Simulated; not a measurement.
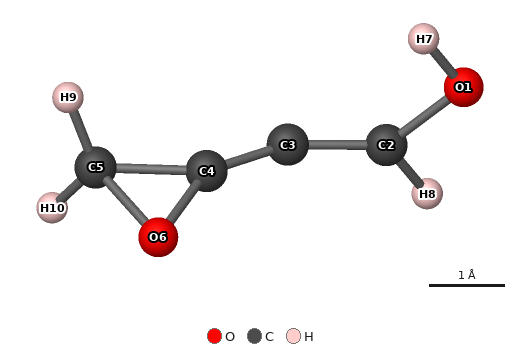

The structure as given in the input (ball-and-stick view, seen at a tilt; atoms are numbered from 1 in the order of the input).

## Molecular dynamics of C₄H₄O₂ (part 1 of 6)

System: C₄H₄O₂.
Method: RKS revPBE-D4/STO-3G.

It belongs to a series of runs on one base structure; here: dynamics from the last frame of an earlier run. Figures and captions count atoms from 1; the log counts them from 0 in places.

### What the program printed
```
Engine: dft, aarch64-unknown-linux-gnu
Functional definition: revPBE
  parameter kappa = 1.245
  parameter beta = 0.06672455060314922
  exchange = pbe_x(kappa = kappa, mu = beta*pi^2/3)
  correlation = pbe_c(beta = beta)
these checks for a lower state are left out or cut short: stability, starts, cluster_reference, orbital_swaps, neighbouring_geometries, increment
522 factors; integrals over basis functions are off by at most 1.2e-5 eV
mean field evaluation 1: about -8192.5002 eV, gradient 2.1e1 eV
mean field evaluation 2: about -8186.6805 eV, gradient 4.8e1 eV
mean field evaluation 4: about -8193.7857 eV, gradient 3.5e0 eV
mean field evaluation 8: about -8193.6398 eV, gradient 3.8e-1 eV
mean field evaluation 16: about -8193.6404 eV, gradient 2.8e-6 eV
mean field -8193.64042365 eV, -301.1107317201 hartree, gradient 4.4e-6 eV, S^2 0.000000; 0 other end points of the search recorded, 0 dependent functions left out
the calculation of the forces begins
reference -8193.64045183 eV, -301.1107327558 hartree; 22, 22 occupied and 12, 12 virtual orbitals, 522 factors
md step     0: t =     0.00 fs  T =   630.0 K (target 700.0 K)  F+E_penalty+E_count = -8194.22461554 eV  E_kin = 0.814338 eV  (15 SCF iters)
these checks for a lower state are left out or cut short: stability, starts, cluster_reference, orbital_swaps, neighbouring_geometries, increment
522 factors; integrals over basis functions are off by at most 1.2e-5 eV
mean field -8193.60093509 eV, -301.1092805424 hartree, gradient 3.8e-6 eV, S^2 0.000000; 0 other end points of the search recorded, 0 dependent functions left out
the calculation of the forces begins
reference -8193.60096324 eV, -301.1092815769 hartree; 22, 22 occupied and 12, 12 virtual orbitals, 522 factors
md step     1: t =     1.00 fs  T =   602.6 K (target 700.0 K)  F+E_penalty+E_count = -8194.18555437 eV  E_kin = 0.778901 eV  (22 SCF iters, 5 dispersion substeps)
[... from here on the SCF iterations and repeated set-up lines of each step are left out, up to the last step ...]
md step     2: t =     2.00 fs  T =   565.4 K (target 700.0 K)  F+E_penalty+E_count = -8194.11529196 eV  E_kin = 0.730899 eV  (22 SCF iters, 5 dispersion substeps)
md step     3: t =     3.00 fs  T =   545.5 K (target 700.0 K)  F+E_penalty+E_count = -8194.06275908 eV  E_kin = 0.705177 eV  (22 SCF iters, 5 dispersion substeps)
md step     4: t =     4.00 fs  T =   528.4 K (target 700.0 K)  F+E_penalty+E_count = -8194.05451944 eV  E_kin = 0.683059 eV  (22 SCF iters, 5 dispersion substeps)
md step     5: t =     5.00 fs  T =   522.3 K (target 700.0 K)  F+E_penalty+E_count = -8194.05762006 eV  E_kin = 0.675103 eV  (22 SCF iters, 5 dispersion substeps)
md step     6: t =     6.00 fs  T =   454.1 K (target 700.0 K)  F+E_penalty+E_count = -8194.02740544 eV  E_kin = 0.586908 eV  (21 SCF iters, 5 dispersion substeps)
md step     7: t =     7.00 fs  T =   391.0 K (target 700.0 K)  F+E_penalty+E_count = -8193.99217024 eV  E_kin = 0.505397 eV  (21 SCF iters, 5 dispersion substeps)
md step     8: t =     8.00 fs  T =   428.0 K (target 700.0 K)  F+E_penalty+E_count = -8194.01619360 eV  E_kin = 0.553249 eV  (22 SCF iters, 5 dispersion substeps)
md step     9: t =     9.00 fs  T =   469.7 K (target 700.0 K)  F+E_penalty+E_count = -8194.07945124 eV  E_kin = 0.607159 eV  (23 SCF iters, 5 dispersion substeps)
md step    10: t =    10.00 fs  T =   449.7 K (target 700.0 K)  F+E_penalty+E_count = -8194.08460669 eV  E_kin = 0.581308 eV  (23 SCF iters, 5 dispersion substeps)
md step    11: t =    11.00 fs  T =   416.0 K (target 700.0 K)  F+E_penalty+E_count = -8194.02767243 eV  E_kin = 0.537730 eV  (23 SCF iters, 5 dispersion substeps)
md step    12: t =    12.00 fs  T =   394.8 K (target 700.0 K)  F+E_penalty+E_count = -8193.98195551 eV  E_kin = 0.510307 eV  (22 SCF iters, 5 dispersion substeps)
md step    13: t =    13.00 fs  T =   411.9 K (target 700.0 K)  F+E_penalty+E_count = -8194.01804788 eV  E_kin = 0.532461 eV  (22 SCF iters, 5 dispersion substeps)
md step    14: t =    14.00 fs  T =   497.6 K (target 700.0 K)  F+E_penalty+E_count = -8194.12274237 eV  E_kin = 0.643164 eV  (22 SCF iters, 5 dispersion substeps)
md step    15: t =    15.00 fs  T =   580.2 K (target 700.0 K)  F+E_penalty+E_count = -8194.21784980 eV  E_kin = 0.750013 eV  (23 SCF iters, 5 dispersion substeps)
md step    16: t =    16.00 fs  T =   673.0 K (target 700.0 K)  F+E_penalty+E_count = -8194.23108663 eV  E_kin = 0.869906 eV  (22 SCF iters, 5 dispersion substeps)
md step    17: t =    17.00 fs  T =   723.1 K (target 700.0 K)  F+E_penalty+E_count = -8194.24768328 eV  E_kin = 0.934681 eV  (22 SCF iters, 5 dispersion substeps)
md step    18: t =    18.00 fs  T =   723.5 K (target 700.0 K)  F+E_penalty+E_count = -8194.33495229 eV  E_kin = 0.935196 eV  (22 SCF iters, 5 dispersion substeps)
md step    19: t =    19.00 fs  T =   708.2 K (target 700.0 K)  F+E_penalty+E_count = -8194.36486611 eV  E_kin = 0.915449 eV  (22 SCF iters, 5 dispersion substeps)
md step    20: t =    20.00 fs  T =   600.6 K (target 700.0 K)  F+E_penalty+E_count = -8194.25408948 eV  E_kin = 0.776326 eV  (22 SCF iters, 5 dispersion substeps)
md step    21: t =    21.00 fs  T =   485.9 K (target 700.0 K)  F+E_penalty+E_count = -8194.08588251 eV  E_kin = 0.628077 eV  (22 SCF iters, 5 dispersion substeps)
md step    22: t =    22.00 fs  T =   473.2 K (target 700.0 K)  F+E_penalty+E_count = -8193.98036332 eV  E_kin = 0.611702 eV  (22 SCF iters, 5 dispersion substeps)
md step    23: t =    23.00 fs  T =   486.0 K (target 700.0 K)  F+E_penalty+E_count = -8193.94899159 eV  E_kin = 0.628203 eV  (23 SCF iters, 5 dispersion substeps)
md step    24: t =    24.00 fs  T =   488.0 K (target 700.0 K)  F+E_penalty+E_count = -8193.91079707 eV  E_kin = 0.630797 eV  (22 SCF iters, 5 dispersion substeps)
md step    25: t =    25.00 fs  T =   453.3 K (target 700.0 K)  F+E_penalty+E_count = -8193.82100753 eV  E_kin = 0.585974 eV  (22 SCF iters, 5 dispersion substeps)
md step    26: t =    26.00 fs  T =   391.0 K (target 700.0 K)  F+E_penalty+E_count = -8193.74892225 eV  E_kin = 0.505379 eV  (22 SCF iters, 5 dispersion substeps)
md step    27: t =    27.00 fs  T =   392.5 K (target 700.0 K)  F+E_penalty+E_count = -8193.74779627 eV  E_kin = 0.507349 eV  (23 SCF iters, 5 dispersion substeps)
md step    28: t =    28.00 fs  T =   384.7 K (target 700.0 K)  F+E_penalty+E_count = -8193.76421352 eV  E_kin = 0.497199 eV  (23 SCF iters, 5 dispersion substeps)
md step    29: t =    29.00 fs  T =   394.6 K (target 700.0 K)  F+E_penalty+E_count = -8193.79371763 eV  E_kin = 0.510096 eV  (23 SCF iters, 5 dispersion substeps)
md step    30: t =    30.00 fs  T =   463.2 K (target 700.0 K)  F+E_penalty+E_count = -8193.85080335 eV  E_kin = 0.598790 eV  (23 SCF iters, 5 dispersion substeps)
md step    31: t =    31.00 fs  T =   499.0 K (target 700.0 K)  F+E_penalty+E_count = -8193.87363173 eV  E_kin = 0.645065 eV  (23 SCF iters, 5 dispersion substeps)
md step    32: t =    32.00 fs  T =   485.1 K (target 700.0 K)  F+E_penalty+E_count = -8193.83580957 eV  E_kin = 0.627056 eV  (22 SCF iters, 5 dispersion substeps)
md step    33: t =    33.00 fs  T =   442.5 K (target 700.0 K)  F+E_penalty+E_count = -8193.79403618 eV  E_kin = 0.571936 eV  (23 SCF iters, 5 dispersion substeps)
md step    34: t =    34.00 fs  T =   423.1 K (target 700.0 K)  F+E_penalty+E_count = -8193.79441815 eV  E_kin = 0.546851 eV  (23 SCF iters, 5 dispersion substeps)
md step    35: t =    35.00 fs  T =   489.3 K (target 700.0 K)  F+E_penalty+E_count = -8193.85801260 eV  E_kin = 0.632463 eV  (22 SCF iters, 5 dispersion substeps)
md step    36: t =    36.00 fs  T =   508.0 K (target 700.0 K)  F+E_penalty+E_count = -8193.94476944 eV  E_kin = 0.656705 eV  (22 SCF iters, 5 dispersion substeps)
md step    37: t =    37.00 fs  T =   567.8 K (target 700.0 K)  F+E_penalty+E_count = -8193.96086936 eV  E_kin = 0.733931 eV  (22 SCF iters, 5 dispersion substeps)
md step    38: t =    38.00 fs  T =   536.7 K (target 700.0 K)  F+E_penalty+E_count = -8193.91293717 eV  E_kin = 0.693687 eV  (22 SCF iters, 5 dispersion substeps)
md step    39: t =    39.00 fs  T =   529.7 K (target 700.0 K)  F+E_penalty+E_count = -8193.94776826 eV  E_kin = 0.684648 eV  (22 SCF iters, 5 dispersion substeps)
md step    40: t =    40.00 fs  T =   648.8 K (target 700.0 K)  F+E_penalty+E_count = -8194.08961917 eV  E_kin = 0.838610 eV  (22 SCF iters, 5 dispersion substeps)
md step    41: t =    41.00 fs  T =   674.4 K (target 700.0 K)  F+E_penalty+E_count = -8194.11137692 eV  E_kin = 0.871702 eV  (22 SCF iters, 5 dispersion substeps)
md step    42: t =    42.00 fs  T =   509.6 K (target 700.0 K)  F+E_penalty+E_count = -8193.87647510 eV  E_kin = 0.658763 eV  (21 SCF iters, 5 dispersion substeps)
md step    43: t =    43.00 fs  T =   417.9 K (target 700.0 K)  F+E_penalty+E_count = -8193.66014549 eV  E_kin = 0.540206 eV  (22 SCF iters, 5 dispersion substeps)
md step    44: t =    44.00 fs  T =   458.5 K (target 700.0 K)  F+E_penalty+E_count = -8193.73840392 eV  E_kin = 0.592687 eV  (22 SCF iters, 5 dispersion substeps)
md step    45: t =    45.00 fs  T =   552.9 K (target 700.0 K)  F+E_penalty+E_count = -8193.87768562 eV  E_kin = 0.714677 eV  (22 SCF iters, 5 dispersion substeps)
md step    46: t =    46.00 fs  T =   504.7 K (target 700.0 K)  F+E_penalty+E_count = -8193.82955496 eV  E_kin = 0.652313 eV  (22 SCF iters, 5 dispersion substeps)
md step    47: t =    47.00 fs  T =   372.0 K (target 700.0 K)  F+E_penalty+E_count = -8193.66715891 eV  E_kin = 0.480864 eV  (23 SCF iters, 5 dispersion substeps)
md step    48: t =    48.00 fs  T =   365.8 K (target 700.0 K)  F+E_penalty+E_count = -8193.63419487 eV  E_kin = 0.472803 eV  (23 SCF iters, 5 dispersion substeps)
md step    49: t =    49.00 fs  T =   522.9 K (target 700.0 K)  F+E_penalty+E_count = -8193.83201857 eV  E_kin = 0.675938 eV  (22 SCF iters, 5 dispersion substeps)
md step    50: t =    50.00 fs  T =   659.7 K (target 700.0 K)  F+E_penalty+E_count = -8194.04854945 eV  E_kin = 0.852773 eV  (22 SCF iters, 5 dispersion substeps)
md step    51: t =    51.00 fs  T =   673.0 K (target 700.0 K)  F+E_penalty+E_count = -8194.03689016 eV  E_kin = 0.869863 eV  (22 SCF iters, 5 dispersion substeps)
md step    52: t =    52.00 fs  T =   539.2 K (target 700.0 K)  F+E_penalty+E_count = -8193.81560416 eV  E_kin = 0.697019 eV  (22 SCF iters, 5 dispersion substeps)
md step    53: t =    53.00 fs  T =   481.1 K (target 700.0 K)  F+E_penalty+E_count = -8193.72704081 eV  E_kin = 0.621920 eV  (22 SCF iters, 5 dispersion substeps)
md step    54: t =    54.00 fs  T =   606.3 K (target 700.0 K)  F+E_penalty+E_count = -8193.91403024 eV  E_kin = 0.783751 eV  (23 SCF iters, 5 dispersion substeps)
md step    55: t =    55.00 fs  T =   671.4 K (target 700.0 K)  F+E_penalty+E_count = -8194.03487140 eV  E_kin = 0.867812 eV  (23 SCF iters, 5 dispersion substeps)
md step    56: t =    56.00 fs  T =   591.5 K (target 700.0 K)  F+E_penalty+E_count = -8193.92955994 eV  E_kin = 0.764572 eV  (22 SCF iters, 5 dispersion substeps)
md step    57: t =    57.00 fs  T =   457.7 K (target 700.0 K)  F+E_penalty+E_count = -8193.76045614 eV  E_kin = 0.591579 eV  (22 SCF iters, 5 dispersion substeps)
md step    58: t =    58.00 fs  T =   470.7 K (target 700.0 K)  F+E_penalty+E_count = -8193.75979647 eV  E_kin = 0.608472 eV  (22 SCF iters, 5 dispersion substeps)
md step    59: t =    59.00 fs  T =   574.6 K (target 700.0 K)  F+E_penalty+E_count = -8193.93428240 eV  E_kin = 0.742746 eV  (23 SCF iters, 5 dispersion substeps)
md step    60: t =    60.00 fs  T =   636.0 K (target 700.0 K)  F+E_penalty+E_count = -8194.05917570 eV  E_kin = 0.822148 eV  (23 SCF iters, 5 dispersion substeps)
md step    61: t =    61.00 fs  T =   589.9 K (target 700.0 K)  F+E_penalty+E_count = -8193.96382915 eV  E_kin = 0.762568 eV  (22 SCF iters, 5 dispersion substeps)
md step    62: t =    62.00 fs  T =   529.0 K (target 700.0 K)  F+E_penalty+E_count = -8193.82806914 eV  E_kin = 0.683776 eV  (22 SCF iters, 5 dispersion substeps)
md step    63: t =    63.00 fs  T =   572.5 K (target 700.0 K)  F+E_penalty+E_count = -8193.88129843 eV  E_kin = 0.740071 eV  (23 SCF iters, 5 dispersion substeps)
md step    64: t =    64.00 fs  T =   623.0 K (target 700.0 K)  F+E_penalty+E_count = -8193.96395251 eV  E_kin = 0.805235 eV  (23 SCF iters, 5 dispersion substeps)
md step    65: t =    65.00 fs  T =   575.1 K (target 700.0 K)  F+E_penalty+E_count = -8193.89496766 eV  E_kin = 0.743344 eV  (23 SCF iters, 5 dispersion substeps)
md step    66: t =    66.00 fs  T =   464.9 K (target 700.0 K)  F+E_penalty+E_count = -8193.72902441 eV  E_kin = 0.600866 eV  (21 SCF iters, 5 dispersion substeps)
md step    67: t =    67.00 fs  T =   382.0 K (target 700.0 K)  F+E_penalty+E_count = -8193.61217273 eV  E_kin = 0.493719 eV  (23 SCF iters, 5 dispersion substeps)
md step    68: t =    68.00 fs  T =   452.2 K (target 700.0 K)  F+E_penalty+E_count = -8193.67946872 eV  E_kin = 0.584532 eV  (23 SCF iters, 5 dispersion substeps)
md step    69: t =    69.00 fs  T =   600.2 K (target 700.0 K)  F+E_penalty+E_count = -8193.82669731 eV  E_kin = 0.775880 eV  (22 SCF iters, 5 dispersion substeps)
md step    70: t =    70.00 fs  T =   668.9 K (target 700.0 K)  F+E_penalty+E_count = -8193.88342477 eV  E_kin = 0.864586 eV  (22 SCF iters, 5 dispersion substeps)
md step    71: t =    71.00 fs  T =   721.5 K (target 700.0 K)  F+E_penalty+E_count = -8193.94190526 eV  E_kin = 0.932621 eV  (22 SCF iters, 5 dispersion substeps)
md step    72: t =    72.00 fs  T =   780.8 K (target 700.0 K)  F+E_penalty+E_count = -8194.01636653 eV  E_kin = 1.009207 eV  (22 SCF iters, 5 dispersion substeps)
md step    73: t =    73.00 fs  T =   822.2 K (target 700.0 K)  F+E_penalty+E_count = -8194.07993591 eV  E_kin = 1.062792 eV  (22 SCF iters, 5 dispersion substeps)
md step    74: t =    74.00 fs  T =   816.2 K (target 700.0 K)  F+E_penalty+E_count = -8194.15447670 eV  E_kin = 1.054958 eV  (22 SCF iters, 5 dispersion substeps)
md step    75: t =    75.00 fs  T =   800.7 K (target 700.0 K)  F+E_penalty+E_count = -8194.15231604 eV  E_kin = 1.034953 eV  (21 SCF iters, 5 dispersion substeps)
md step    76: t =    76.00 fs  T =   683.4 K (target 700.0 K)  F+E_penalty+E_count = -8194.08060545 eV  E_kin = 0.883423 eV  (22 SCF iters, 5 dispersion substeps)
md step    77: t =    77.00 fs  T =   702.3 K (target 700.0 K)  F+E_penalty+E_count = -8194.06610642 eV  E_kin = 0.907746 eV  (22 SCF iters, 5 dispersion substeps)
md step    78: t =    78.00 fs  T =   785.9 K (target 700.0 K)  F+E_penalty+E_count = -8194.14388047 eV  E_kin = 1.015880 eV  (21 SCF iters, 5 dispersion substeps)
md step    79: t =    79.00 fs  T =   781.2 K (target 700.0 K)  F+E_penalty+E_count = -8194.15659094 eV  E_kin = 1.009833 eV  (22 SCF iters, 5 dispersion substeps)
md step    80: t =    80.00 fs  T =   726.6 K (target 700.0 K)  F+E_penalty+E_count = -8194.10644860 eV  E_kin = 0.939213 eV  (22 SCF iters, 5 dispersion substeps)
md step    81: t =    81.00 fs  T =   811.3 K (target 700.0 K)  F+E_penalty+E_count = -8194.12923912 eV  E_kin = 1.048702 eV  (22 SCF iters, 5 dispersion substeps)
md step    82: t =    82.00 fs  T =   721.1 K (target 700.0 K)  F+E_penalty+E_count = -8194.10327020 eV  E_kin = 0.932068 eV  (21 SCF iters, 5 dispersion substeps)
md step    83: t =    83.00 fs  T =   640.1 K (target 700.0 K)  F+E_penalty+E_count = -8194.03921388 eV  E_kin = 0.827395 eV  (21 SCF iters, 5 dispersion substeps)
md step    84: t =    84.00 fs  T =   629.0 K (target 700.0 K)  F+E_penalty+E_count = -8194.02753696 eV  E_kin = 0.813003 eV  (21 SCF iters, 5 dispersion substeps)
md step    85: t =    85.00 fs  T =   602.6 K (target 700.0 K)  F+E_penalty+E_count = -8194.03040986 eV  E_kin = 0.778919 eV  (21 SCF iters, 5 dispersion substeps)
md step    86: t =    86.00 fs  T =   615.6 K (target 700.0 K)  F+E_penalty+E_count = -8194.01809331 eV  E_kin = 0.795759 eV  (21 SCF iters, 5 dispersion substeps)
md step    87: t =    87.00 fs  T =   603.0 K (target 700.0 K)  F+E_penalty+E_count = -8194.01532983 eV  E_kin = 0.779414 eV  (22 SCF iters, 5 dispersion substeps)
md step    88: t =    88.00 fs  T =   620.4 K (target 700.0 K)  F+E_penalty+E_count = -8194.01614048 eV  E_kin = 0.801933 eV  (22 SCF iters, 5 dispersion substeps)
md step    89: t =    89.00 fs  T =   643.4 K (target 700.0 K)  F+E_penalty+E_count = -8194.00362202 eV  E_kin = 0.831598 eV  (22 SCF iters, 5 dispersion substeps)
md step    90: t =    90.00 fs  T =   664.4 K (target 700.0 K)  F+E_penalty+E_count = -8194.00679355 eV  E_kin = 0.858778 eV  (21 SCF iters, 5 dispersion substeps)
md step    91: t =    91.00 fs  T =   626.9 K (target 700.0 K)  F+E_penalty+E_count = -8193.98024013 eV  E_kin = 0.810351 eV  (22 SCF iters, 5 dispersion substeps)
md step    92: t =    92.00 fs  T =   621.3 K (target 700.0 K)  F+E_penalty+E_count = -8193.87358033 eV  E_kin = 0.803082 eV  (22 SCF iters, 5 dispersion substeps)
md step    93: t =    93.00 fs  T =   505.3 K (target 700.0 K)  F+E_penalty+E_count = -8193.78156239 eV  E_kin = 0.653161 eV  (22 SCF iters, 5 dispersion substeps)
md step    94: t =    94.00 fs  T =   510.7 K (target 700.0 K)  F+E_penalty+E_count = -8193.78631805 eV  E_kin = 0.660092 eV  (22 SCF iters, 5 dispersion substeps)
md step    95: t =    95.00 fs  T =   565.6 K (target 700.0 K)  F+E_penalty+E_count = -8193.82496929 eV  E_kin = 0.731135 eV  (22 SCF iters, 5 dispersion substeps)
md step    96: t =    96.00 fs  T =   619.1 K (target 700.0 K)  F+E_penalty+E_count = -8193.83736300 eV  E_kin = 0.800199 eV  (22 SCF iters, 5 dispersion substeps)
md step    97: t =    97.00 fs  T =   601.1 K (target 700.0 K)  F+E_penalty+E_count = -8193.81962737 eV  E_kin = 0.776921 eV  (22 SCF iters, 5 dispersion substeps)
md step    98: t =    98.00 fs  T =   589.7 K (target 700.0 K)  F+E_penalty+E_count = -8193.79237839 eV  E_kin = 0.762308 eV  (22 SCF iters, 5 dispersion substeps)
md step    99: t =    99.00 fs  T =   499.2 K (target 700.0 K)  F+E_penalty+E_count = -8193.81910480 eV  E_kin = 0.645223 eV  (22 SCF iters, 5 dispersion substeps)
md step   100: t =   100.00 fs  T =   586.1 K (target 700.0 K)  F+E_penalty+E_count = -8193.91930357 eV  E_kin = 0.757566 eV  (22 SCF iters, 5 dispersion substeps)
md step   101: t =   101.00 fs  T =   679.2 K (target 701.2 K)  F+E_penalty+E_count = -8193.93216188 eV  E_kin = 0.877877 eV  (22 SCF iters, 5 dispersion substeps)
md step   102: t =   102.00 fs  T =   577.2 K (target 703.5 K)  F+E_penalty+E_count = -8193.84571439 eV  E_kin = 0.746040 eV  (22 SCF iters, 5 dispersion substeps)
md step   103: t =   103.00 fs  T =   547.1 K (target 705.8 K)  F+E_penalty+E_count = -8193.82166607 eV  E_kin = 0.707216 eV  (21 SCF iters, 5 dispersion substeps)
md step   104: t =   104.00 fs  T =   588.6 K (target 708.2 K)  F+E_penalty+E_count = -8193.90783201 eV  E_kin = 0.760819 eV  (22 SCF iters, 5 dispersion substeps)
md step   105: t =   105.00 fs  T =   626.0 K (target 710.5 K)  F+E_penalty+E_count = -8194.00038298 eV  E_kin = 0.809106 eV  (23 SCF iters, 5 dispersion substeps)
md step   106: t =   106.00 fs  T =   629.8 K (target 712.8 K)  F+E_penalty+E_count = -8193.98645791 eV  E_kin = 0.814141 eV  (21 SCF iters, 5 dispersion substeps)
md step   107: t =   107.00 fs  T =   520.4 K (target 715.2 K)  F+E_penalty+E_count = -8193.85751475 eV  E_kin = 0.672646 eV  (21 SCF iters, 5 dispersion substeps)
md step   108: t =   108.00 fs  T =   510.1 K (target 717.5 K)  F+E_penalty+E_count = -8193.77089024 eV  E_kin = 0.659324 eV  (23 SCF iters, 5 dispersion substeps)
md step   109: t =   109.00 fs  T =   588.8 K (target 719.8 K)  F+E_penalty+E_count = -8193.83456060 eV  E_kin = 0.761113 eV  (23 SCF iters, 5 dispersion substeps)
md step   110: t =   110.00 fs  T =   578.3 K (target 722.2 K)  F+E_penalty+E_count = -8193.87910972 eV  E_kin = 0.747540 eV  (22 SCF iters, 5 dispersion substeps)
md step   111: t =   111.00 fs  T =   525.7 K (target 724.5 K)  F+E_penalty+E_count = -8193.80464760 eV  E_kin = 0.679482 eV  (22 SCF iters, 5 dispersion substeps)
md step   112: t =   112.00 fs  T =   432.1 K (target 726.8 K)  F+E_penalty+E_count = -8193.69841114 eV  E_kin = 0.558489 eV  (23 SCF iters, 5 dispersion substeps)
md step   113: t =   113.00 fs  T =   424.5 K (target 729.2 K)  F+E_penalty+E_count = -8193.66167370 eV  E_kin = 0.548653 eV  (21 SCF iters, 5 dispersion substeps)
md step   114: t =   114.00 fs  T =   489.2 K (target 731.5 K)  F+E_penalty+E_count = -8193.72317685 eV  E_kin = 0.632288 eV  (21 SCF iters, 5 dispersion substeps)
md step   115: t =   115.00 fs  T =   560.5 K (target 733.8 K)  F+E_penalty+E_count = -8193.80162638 eV  E_kin = 0.724492 eV  (21 SCF iters, 5 dispersion substeps)
md step   116: t =   116.00 fs  T =   564.3 K (target 736.2 K)  F+E_penalty+E_count = -8193.81474062 eV  E_kin = 0.729407 eV  (21 SCF iters, 5 dispersion substeps)
md step   117: t =   117.00 fs  T =   583.9 K (target 738.5 K)  F+E_penalty+E_count = -8193.79717266 eV  E_kin = 0.754685 eV  (21 SCF iters, 5 dispersion substeps)
md step   118: t =   118.00 fs  T =   609.9 K (target 740.8 K)  F+E_penalty+E_count = -8193.86908747 eV  E_kin = 0.788304 eV  (21 SCF iters, 5 dispersion substeps)
md step   119: t =   119.00 fs  T =   763.2 K (target 743.2 K)  F+E_penalty+E_count = -8193.98916709 eV  E_kin = 0.986534 eV  (21 SCF iters, 5 dispersion substeps)
md step   120: t =   120.00 fs  T =   795.2 K (target 745.5 K)  F+E_penalty+E_count = -8194.01673449 eV  E_kin = 1.027839 eV  (22 SCF iters, 5 dispersion substeps)
md step   121: t =   121.00 fs  T =   746.8 K (target 747.8 K)  F+E_penalty+E_count = -8193.98183358 eV  E_kin = 0.965353 eV  (22 SCF iters, 5 dispersion substeps)
```

Timing: the revPBE-D4/STO-3G dynamics run behind this (10 atoms in its input) needed 9 min (wall time) on one thread of Arm Neoverse V1, with a peak memory of 0.081 GiB. Command: `dft run input.yaml --threads 1 --pin off --max-ram 2048MiB --backend cpu --events-out ev --progress --plain --runs-dir out`. The host was shared, so the time is rough. The program was a development build.
